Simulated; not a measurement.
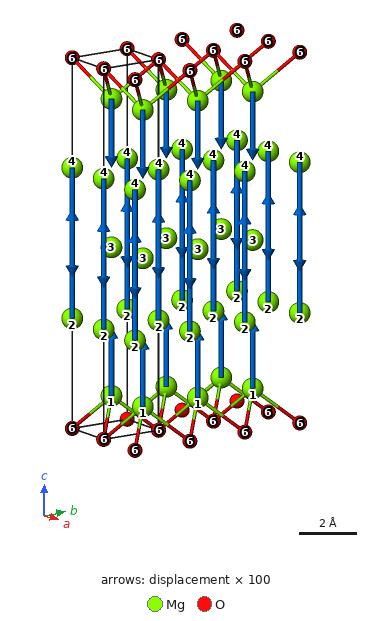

A relaxation of solid Mg5O (a generated structure, set up in P-6m2) (coarse preliminary run). The starting structure is drawn; blue arrows show the displacements (the part carried along by the change of the cell is left out), 100 times their true length.

Style: ball-and-stick. Shown: the cell of the calculation, repeated 2 × 3 × 1 with one cell outlined, slightly off an axis.

These are results of an electronic-structure code, DFT PBE, scalar-relativistic, plane waves, PAW, not measurements. (plane-wave cutoff 420 eV; k-point mesh 6 × 6 × 2; occupations gaussian; smearing width 0.1 eV; no spin polarisation; cell and atoms relaxed; force threshold 0.04 eV/Å; at most 70 steps)

Which element moves most?

Magnesium: up to 0.039 Å, against 0.000 Å for oxygen.

Describe the change and its energy.

The largest moves relative to the cell, 0.039 Å, are those of Mg atoms. O stays in place. The volume changes by −0.7 %, with a = b 3.098 → 3.119 Å (+0.7 %), c 13.269 → 13.004 Å (−2.0 %). Near-neighbour distances that change, for instance: Mg–O 2.224 → 2.233 Å. The space group stays P-6m2 (No. 187). Over 4 accepted moves (6 points after the start) the energy falls by 12.6 meV per cell of the calculation. Largest force component: 0.029 eV/Å at the start, 0.02 eV/Å at the end. The pressure goes from −0.10 to −0.07 GPa. The line search rejected the trial step at point 3 of the run, counted from 0. At 1 point the geometry stayed and the basis and grid were re-selected for the new cell (energy shift of 0.1 meV per cell of the calculation at most each time).

Run time: the PBE cell relaxation behind this (6 atoms in its input) took 31 s (wall time) on one thread of Intel Xeon Platinum 8259CL (Skylake/Cascade Lake), with a peak memory of 0.4 GiB. Command: `dft run input.yaml --threads 1 --pin off --max-ram 2560MiB --backend cpu --events-out ev --progress --plain --runs-dir out`. The host was shared, and the program was a development build.
